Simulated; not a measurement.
# Phonon sideband, S = 6.7

A model of a colour centre with displaced harmonic modes; the modes are chosen for illustration and stand for no material. The left panel shows six vibrations and how strongly an electronic transition excites each, the right one the spectrum that follows at 0 K. The transition without any vibration lies at 1.699 eV (dashed).

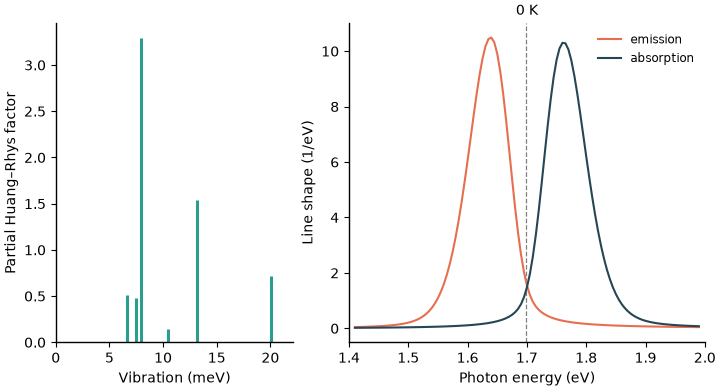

The Huang–Rhys factors add up to 6.68, the mean number of quanta that the transition leaves behind at low temperature. The mode at 7.9 meV carries the largest part of the relaxation energy, which is 0.07 eV in all. At absolute zero the zero-phonon line has a share exp(−6.68) = 0.0013 of the line shape, before the factor of the photon energy that emission and absorption add, so the spectrum is all sideband. Emission peaks at 1.640 eV and absorption at 1.760 eV, on either side of the zero-phonon line.

Values given without a source come from calculations.

Measured cost: 0.08 s on 1 thread of Arm Neoverse N1, shared host (sum-sidebands (post-processing)).
